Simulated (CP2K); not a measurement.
**NEXAFS of pyrazole from linear-response TDDFT**

Wanted: line positions and strengths at the N K edge of pyrazole.

Main program and level: CP2K 2026.2; linear-response TDDFT with core-valence separation, all-electron GAPW.

## Step 1: The starting structure

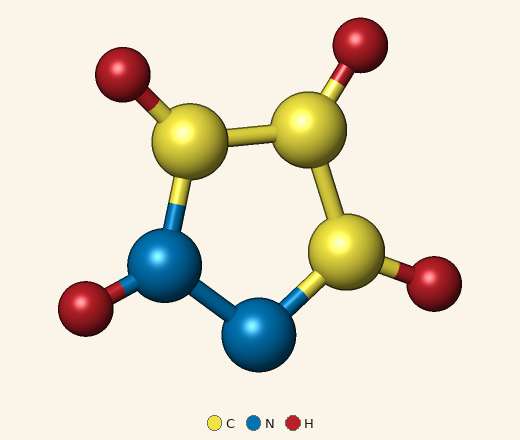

The cell as given, tilted (carbon yellow, nitrogen blue, hydrogen red).

Bond lengths: C1–C2 1.407 Å, C2–N3 1.335 Å, N3–N4 1.344 Å, C1–C5 1.374 Å, N4–C5 1.365 Å, C1–H6 1.080 Å, C2–H7 1.082 Å, N4–H8 1.015 Å, C5–H9 1.080 Å. Angles: C1–C2–N3 112.4°, C1–C2–H7 128.6°, N3–C2–H7 119.1°, C2–C1–C5 104.6°, C2–C1–H6 128.1°, C5–C1–H6 127.3°, C2–N3–N4 103.7°, N3–N4–C5 113.3°, N3–N4–H8 118.3°, C5–N4–H8 128.3°, C1–C5–N4 106.0°, C1–C5–H9 132.4°, N4–C5–H9 121.5°.

## Step 2: Geometry

The start structure is a rough guess, built from the bonding pattern.

File run.inp:

```
&GLOBAL
  PROJECT mol
  RUN_TYPE GEO_OPT
  PRINT_LEVEL LOW
  PREFERRED_DIAG_LIBRARY SCALAPACK
&END GLOBAL
&MOTION
  &GEO_OPT
    OPTIMIZER BFGS
    MAX_ITER 60
    MAX_FORCE 6.0E-4
    MAX_DR 6.0E-3
    RMS_DR 3.0E-3
  &END GEO_OPT
&END MOTION
&FORCE_EVAL
  &DFT
    BASIS_SET_FILE_NAME BASIS_MOLOPT_UZH
    POTENTIAL_FILE_NAME POTENTIAL_UZH
    CHARGE 0
    &MGRID
      CUTOFF 320
      REL_CUTOFF 40
    &END MGRID
    &SCF
      EPS_SCF 1.0E-6
      MAX_SCF 60
    &END SCF
    &XC
      &XC_FUNCTIONAL PBE
      &END XC_FUNCTIONAL
    &END XC
  &END DFT
  &SUBSYS
    &CELL
      ABC 12 12 12
      PERIODIC XYZ
    &END CELL
    &TOPOLOGY
      &CENTER_COORDINATES
      &END CENTER_COORDINATES
    &END TOPOLOGY
    &COORD
      C     0.155900    1.000700    0.107300
      C     1.213800    0.094600   -0.089800
      N     0.788100   -1.165600   -0.205800
      N    -0.545800   -1.063000   -0.082300
      C    -0.974200    0.218800    0.107500
      H     0.210900    2.072600    0.231500
      H     2.274800    0.299300   -0.153600
      H    -1.101000   -1.910600   -0.137900
      H    -2.022500    0.453200    0.223000
    &END COORD
    &KIND C
      BASIS_SET TZV2P-MOLOPT-PBE-GTH-q4
      POTENTIAL GTH-PBE-q4
    &END KIND
    &KIND N
      BASIS_SET TZV2P-MOLOPT-PBE-GTH-q5
      POTENTIAL GTH-PBE-q5
    &END KIND
    &KIND H
      BASIS_SET TZV2P-MOLOPT-PBE-GTH-q1
      POTENTIAL GTH-PBE-q1
    &END KIND
  &END SUBSYS
&END FORCE_EVAL
```

The run is started by

```bash
OMP_NUM_THREADS=4 cp2k.psmp -i run.inp -o run.out
```

Numbers of over 12 decimals in the logs are rounded to 6 here.

What it wrote:

```text
 [... set-up and first SCF ...]
    16 DIIS/Diag.  0.16E-06    0.6     0.00000036       -39.3059017819 -6.08E-12
  *** SCF run converged in    16 steps ***
  Electronic density on regular grids:        -26.0000000000       -0.0000000000
  Core density on regular grids:               25.9999999983       -0.0000000017
  Total charge density on r-space grids:       -0.0000000017
  Total charge density g-space grids:          -0.0000000017
  Overlap energy of the core charge distribution:               1.97611e-06
[...]
Total charge density on r-space grids:       -0.0000000015
  Total charge density g-space grids:          -0.0000000015
  Overlap energy of the core charge distribution:               1.75038e-06
  Self energy of the core charge distribution:                -95.315386
  Core Hamiltonian energy:                                     29.090693
  Hartree energy:                                              38.604810
  Exchange-correlation energy:                                -11.686652
  Total energy:                                               -39.306532
 ENERGY| Total FORCE_EVAL ( QS ) energy [hartree]            -39.306532
```

Run time: 2.3 min. Hardware: 4 threads of Arm Neoverse V2, shared host; peak memory 1 GiB; 5.7 min of CPU time.

The optimisation converged. Bond lengths (Å): C1–C2 1.414, C1–C5 1.386, C2–N3 1.342, N3–N4 1.353, N4–C5 1.364, C–H 1.083 to 1.086, N–H 1.013.

## Step 3: N K edge, PBEh(45%), aug-cc-pVDZ

One atom of each bonding pattern is excited: N3 (bonded to C and N) and N4 (bonded to C, N and H).

File run.inp:

```
&GLOBAL
  PROJECT mol
  RUN_TYPE ENERGY
  PRINT_LEVEL LOW
  PREFERRED_DIAG_LIBRARY SCALAPACK
&END GLOBAL
&FORCE_EVAL
  &DFT
    BASIS_SET_FILE_NAME EMSL_BASIS_SETS
    POTENTIAL_FILE_NAME POTENTIAL
    AUTO_BASIS RI_XAS MEDIUM
    CHARGE 0
    &MGRID
      CUTOFF 300
      REL_CUTOFF 50
      NGRIDS 5
    &END MGRID
    &QS
      METHOD GAPW
    &END QS
    &POISSON
      PERIODIC NONE
      PSOLVER WAVELET
    &END POISSON
    &SCF
      SCF_GUESS ATOMIC
      EPS_SCF 1.0E-07
      MAX_SCF 60
    &END SCF
    &XC
      &XC_FUNCTIONAL
        &HYB_GGA_XC_PBEH
          _BETA 0.45
        &END HYB_GGA_XC_PBEH
      &END XC_FUNCTIONAL
      &HF
        FRACTION 0.45
        &MEMORY
          MAX_MEMORY 6000
        &END MEMORY
      &END HF
    &END XC
    &XAS_TDP
      &DONOR_STATES
        DEFINE_EXCITED BY_INDEX
        ATOM_LIST 3 4
        STATE_TYPES 1s 1s
        N_SEARCH 5
        LOCALIZE
      &END DONOR_STATES
      TAMM_DANCOFF T
      N_EXCITED 30
      GRID N 150 200
      &KERNEL
        RI_REGION 3
        &XC_FUNCTIONAL
          &HYB_GGA_XC_PBEH
            _BETA 0.45
          &END HYB_GGA_XC_PBEH
        &END XC_FUNCTIONAL
        &EXACT_EXCHANGE
          FRACTION 0.45
        &END EXACT_EXCHANGE
      &END KERNEL
    &END XAS_TDP
    &LOCALIZE
    &END LOCALIZE
  &END DFT
  &SUBSYS
    &CELL
      ABC 13 13 13
      PERIODIC NONE
    &END CELL
    &TOPOLOGY
      &CENTER_COORDINATES
      &END CENTER_COORDINATES
    &END TOPOLOGY
    &COORD
      C     0.156918    1.002406    0.116764
      C     1.226971    0.094856   -0.062519
      N     0.796329   -1.168627   -0.196638
      N    -0.549344   -1.065797   -0.103101
      C    -0.982923    0.213603    0.086283
      H     0.205362    2.076269    0.250846
      H     2.292598    0.298327   -0.099677
      H    -1.110538   -1.906111   -0.175523
      H    -2.035372    0.455073    0.183564
    &END COORD
    &KIND C
      BASIS_SET aug-cc-pVDZ
      POTENTIAL ALL
    &END KIND
    &KIND N
      BASIS_SET aug-cc-pVDZ
      POTENTIAL ALL
    &END KIND
    &KIND H
      BASIS_SET aug-cc-pVDZ
      POTENTIAL ALL
    &END KIND
  &END SUBSYS
&END FORCE_EVAL
```

What it wrote:

```text
[banner, memory and clock lines left out]
 [... set-up lines ...]
 [... banner ...]
 TOTAL NUMBERS AND MAXIMUM NUMBERS
  Total number of            - Atomic kinds:                                   3
                             - Atoms:                                          9
                             - Shell sets:                                    60
                             - Shells:                                        65
                             - Primitive Cartesian functions:                113
                             - Cartesian basis functions:                    161
                             - Spherical basis functions:                    151
  Maximum angular momentum of the orbital basis functions:                     2
 SCF PARAMETERS         Density guess:                                    ATOMIC
                        max_scf:                                              60
                        max_scf_history:                                       0
                        max_diis:                                              4
                        eps_scf:                                        1.00E-07
                        eps_scf_history:                                0.00E+00
                        eps_diis:                                       1.00E-01
                        eps_eigval:                                     1.00E-05
                        level_shift [a.u.]:                             0.000000
                        Mixing method:                           DIRECT_P_MIXING
                        No outer SCF
 Extrapolation method: initial_guess
 Number of electrons:                                                         36
 Number of occupied orbitals:                                                 18
 Number of molecular orbitals:                                                18
 Number of orbital functions:                                                151
 Number of independent orbital functions:                                    151
 SCF WAVEFUNCTION OPTIMIZATION
  Step     Update method      Time    Convergence         Total energy    Change
     1 P_Mix/Diag. 0.40E+00    4.7     0.46657067      -227.6050097408 -2.28E+02
     2 P_Mix/Diag. 0.40E+00    1.4     0.28217249      -226.7694890600  8.36E-01
     3 P_Mix/Diag. 0.40E+00    1.4     0.20805891      -226.3851393019  3.84E-01
     4 P_Mix/Diag. 0.40E+00    1.3     0.14777227      -226.1991804768  1.86E-01
     5 P_Mix/Diag. 0.40E+00    1.3     0.10253785      -226.1042012943  9.50E-02
     6 P_Mix/Diag. 0.40E+00    1.3     0.07023950      -226.0533676466  5.08E-02
     7 DIIS/Diag.  0.28E-02    1.4     0.06313059      -226.0251547520  2.82E-02
     8 DIIS/Diag.  0.31E-03    1.4     0.00066149      -225.9862616937  3.89E-02
     9 DIIS/Diag.  0.15E-03    1.4     0.00025414      -225.9862620344 -3.41E-07
    10 DIIS/Diag.  0.74E-04    1.4     0.00005782      -225.9862620880 -5.36E-08
    11 DIIS/Diag.  0.20E-04    1.4     0.00002251      -225.9862620929 -4.97E-09
    12 DIIS/Diag.  0.13E-04    1.4     0.00000809      -225.9862620934 -5.09E-10
    13 DIIS/Diag.  0.44E-05    1.3     0.00000453      -225.9862620936 -1.66E-10
    14 DIIS/Diag.  0.25E-05    1.4     0.00000114      -225.9862620936 -1.81E-11
    15 DIIS/Diag.  0.61E-06    1.4     0.00000037      -225.9862620936 -2.39E-12
    16 DIIS/Diag.  0.40E-06    1.4     0.00000021      -225.9862620936 -1.14E-13
    17 DIIS/Diag.  0.55E-07    1.4     0.00000004      -225.9862620936 -5.68E-14
  *** SCF run converged in    17 steps ***
  Electronic density on regular grids:        -26.6581734946        9.3418265054
  Core density on regular grids:               36.0000000000       -0.0000000000
  Hard and soft densities (Lebedev):         -185.8098222092     -176.4679954624
  Total Rho_soft + Rho1_hard - Rho1_soft      -36.0000002414
  Total charge density (r-space):              -0.0000002414
  Total Rho_soft + Rho0_soft (g-space):        -0.0000002911
  Overlap energy of the core charge distribution:               6.12626e-06
  Self energy of the core charge distribution:               -188.579289
  Core Hamiltonian energy:                                    -34.923731
  Hartree energy:                                              70.927956
  Exchange-correlation energy:                                 -7.152016
  Hartree-Fock Exchange energy:                               -13.556546
  GAPW| Exc from hard and soft atomic rho1:                   -10.589530
  GAPW| local Eh = 1 center integrals:                        -42.113113
  Total energy:                                              -225.986262
  !===========================================================================!
  !                              XAS TDP                                      !
  !    Starting TDDFPT driven X-rays absorption spectroscopy calculations     !
  !===========================================================================!
  # Create and initialize the XAS_TDP environment
 LOCALIZE| The spread relative to a set of orbitals is computed
 LOCALIZE| Orbitals to be localized: Those with index between          1 and        5
 LOCALIZE| Spread defined by the Berry phase operator
 LOCALIZE| Optimal unitary transformation generated by Jacobi algorithm
  XAS_TDP| Reference calculation: Restricted Closed-Shell Kohn-Sham
  XAS_TDP| Tamm-Dancoff Approximation (TDA): On
  XAS_TDP| Transition Dipole Representation: VELOCITY
  XAS_TDP| EPS_PGF_XAS: 1.0E-05 (= EPS_PGF_ORB)
  XAS_TDP| EPS_FILTER: 1.0E-10
  XAS_TDP| Radial Grid(s) Info: Kind,  na,  nr
                                   N, 150, 200
  XAS_TDP| RI Region's Radius:  3.00 Ang
  XAS_TDP| XC Kernel Functional(s) used for the kernel:
 [... set-up lines ...]
  XAS_TDP| Exact Exchange Kernel: Yes
  EXACT_EXCHANGE| Scale: 0.450
  EXACT_EXCHANGE| Potential : Coulomb
  EXACT_EXCHANGE| EPS_SCREENING: 1.0E-08
  XAS_TDP| Overlap matrix occupation:  1.00
  # Localizing core orbitals for better identification
    Spread Functional     sum_in -w_i ln(|z_in|^2)    sum_in w_i(1-|z_in|^2)
                          sum_in w_i(1-|z_in|^2)/n
    Initial Spread (Berry) :                 0.4413658450        0.4409303887
                                             0.0881860777
    Localization by iterative Jacobi rotation
    Localization  for spin   1 converged in      2 iterations
    Spread Functional     sum_in -w_i ln(|z_in|^2)    sum_in w_i(1-|z_in|^2)
                          sum_in w_i(1-|z_in|^2)/n
    Total Spread (Berry) :                   0.4370881873        0.4366619427
                                             0.0873323885
  # Diagonalize localized MOs wrt the KS matrix in the subspace of each excited
    atom for better donor state identification.
  # Assign the relevant subset of the    5  lowest energy MOs to excited atoms
                    Associated    Associated        Distance to   MO spread (Ang^2)
  Spin  MO index    atom index     atom kind    MO center (Ang)   -w_i ln(|z_ij|^2)
     1         1             4             N          1.811E-05           1.985E-02
     1         2             3             N          2.069E-04           1.984E-02
  # Integrating the xc kernel on the atomic grids ...
      Excited atom, natoms in RI_REGION:
                 3                    7
                 4                    7
  # Computing the RI 3-center Coulomb integrals ...
  # Computing the RI 3-center Exchange integrals for batch    1(/   1) of 2 atoms of kind: N
  # Start of calculations for donor state of type 1s for atom   3 of kind N
    The following localized MO(s) have been associated with the donor state(s)
    based on the overlap with the components of a minimal STO basis:
                                             Spin   MO index     overlap(sum)
                                                1          2          0.99165
    The next best overlap for spin 1 is 0.00000 for MO with index    1
    Mulliken population analysis retricted to the associated MO(s) yields:
                                                  Spin  MO index     charge
                                                     1         2      0.991
    Calculations done:
    First singlet XAS excitation energy (eV):                396.112573
  # Start of calculations for donor state of type 1s for atom   4 of kind N
    The following localized MO(s) have been associated with the donor state(s)
    based on the overlap with the components of a minimal STO basis:
                                             Spin   MO index     overlap(sum)
                                                1          1          0.99155
    The next best overlap for spin 1 is 0.00000 for MO with index    1
    Mulliken population analysis retricted to the associated MO(s) yields:
                                                  Spin  MO index     charge
                                                     1         1      0.991
    Calculations done:
    First singlet XAS excitation energy (eV):                398.287891
  !===========================================================================!
  !     End of TDDFPT driven X-rays absorption spectroscopy calculations      !
  !===========================================================================!
 ENERGY| Total FORCE_EVAL ( QS ) energy [hartree]           -225.986262
```

The job ended after 33 s (4 threads; peak memory 1.7 GiB; 88 s of CPU time).

151 basis functions. The leading line of an atom is its first one with 35 % of the strongest within 2.5 eV of its lowest line over the strength cut. The first lines with a strength over 0.0015, states within 0.01 eV together:

| atom | energy (eV) | states | strength, one atom |
| --- | --- | --- | --- |
| N3 (bonded to C and N) | 396.11 | 1 | 0.0512 |
|  | 399.35 | 1 | 0.0042 |
|  | 400.15 | 1 | 0.0040 |
|  | 400.34 | 1 | 0.0037 |
|  | 400.67 | 1 | 0.0116 |
|  | 401.30 | 1 | 0.0101 |
|  | 401.68 | 1 | 0.0195 |
| N4 (bonded to C, N and H) | 398.29 | 1 | 0.0358 |
|  | 399.86 | 1 | 0.0155 |
|  | 402.38 | 1 | 0.0049 |
|  | 402.44 | 1 | 0.0030 |
|  | 402.71 | 1 | 0.0042 |
|  | 403.12 | 1 | 0.0182 |
|  | 403.42 | 1 | 0.0213 |

On this uncorrected scale the thresholds (GW2X ionisation energy less its shift, from the run below) lie at N3 401.1 and N4 402.6 eV; lines above them are discretised continuum.

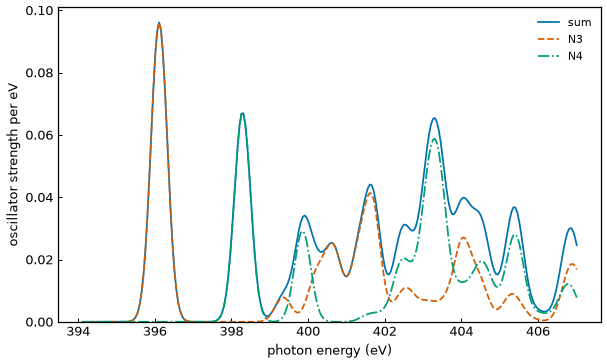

The N K spectrum of all atoms, Gaussian full width 0.5 eV.

## Step 4: GW2X correction, N K edge

Changed: GW2X switched on. The orbitals of the earlier run with this functional and basis are copied in, so most of the SCF is skipped.

Changes to run.inp since step 3:

```diff
@@ -25,3 +25,3 @@
     &SCF
-      SCF_GUESS ATOMIC
+      SCF_GUESS RESTART
       EPS_SCF 1.0E-07
@@ -64,2 +64,4 @@
       &END KERNEL
+      &GW2X
+      &END GW2X
     &END XAS_TDP
```

What it wrote:

```text
 [... SCF ...]
 Total energy:                                              -225.986262
 [...]
  # Start of calculations for donor state of type 1s for atom   3 of kind N
    The following localized MO(s) have been associated with the donor state(s)
    based on the overlap with the components of a minimal STO basis:
                                             Spin   MO index     overlap(sum)
                                                1          2          0.99165
    The next best overlap for spin 1 is 0.00000 for MO with index    1
    Mulliken population analysis retricted to the associated MO(s) yields:
                                                  Spin  MO index     charge
                                                     1         2      0.991
    - GW2X correction for donor MO with spin  1 and MO index    2:
                             iteration                convergence (eV)
                                     1                       13.758629
                                     2                        4.025892
                                     3                        0.113301
                                     4                        0.000073
      Final GW2X shift for this donor MO (eV):   4.892627
    Calculations done:
    First singlet XAS excitation energy (eV):                401.005203
    Ionization potentials for XPS (GW2X):                    405.957391
  # Start of calculations for donor state of type 1s for atom   4 of kind N
    The following localized MO(s) have been associated with the donor state(s)
    based on the overlap with the components of a minimal STO basis:
                                             Spin   MO index     overlap(sum)
                                                1          1          0.99155
    The next best overlap for spin 1 is 0.00000 for MO with index    1
    Mulliken population analysis retricted to the associated MO(s) yields:
                                                  Spin  MO index     charge
                                                     1         1      0.991
    - GW2X correction for donor MO with spin  1 and MO index    1:
                             iteration                convergence (eV)
                                     1                       14.267098
                                     2                        3.641783
                                     3                        0.082453
                                     4                        0.000035
      Final GW2X shift for this donor MO (eV):   4.775567
    Calculations done:
    First singlet XAS excitation energy (eV):                403.063460
    Ionization potentials for XPS (GW2X):                    407.375885
  !===========================================================================!
  !     End of TDDFPT driven X-rays absorption spectroscopy calculations      !
  !===========================================================================!
 ENERGY| Total FORCE_EVAL ( QS ) energy [hartree]           -224.813828
```

Elapsed: 12 s, on 4 threads; peak memory 1.7 GiB; 32 s of CPU time.

The closing ENERGY line (-224.814 Ha) differs from the SCF total energy (-225.986 Ha); it is printed after the GW2X step and isn't used here.

Against PBEh(45%) in aug-cc-pVDZ, the leading lines move by +4.89 eV (N3, to 401.00) and +4.77 eV (N4, to 403.06).

| atom | GW2X shift (eV) | core ionisation energy (eV) | leading line (eV) | term value (eV) |
| --- | --- | --- | --- | --- |
| N3 | 4.89 | 405.96 | 401.00 | 4.96 |
| N4 | 4.78 | 407.38 | 403.06 | 4.32 |

[end of part 1 of 2]

[Banner, clock and machine lines of the logs are left out without a mark of their own.]

[Logs are printed without paths, hosts, clocks, repeated set-up lines and the standing remarks that a program may print on its own settings, such as how far it seeks lower states.]

[Hosts, paths, dates, database ids (printed as entryN), source tags and the programs' standing remarks are cut or masked in the printed files.]
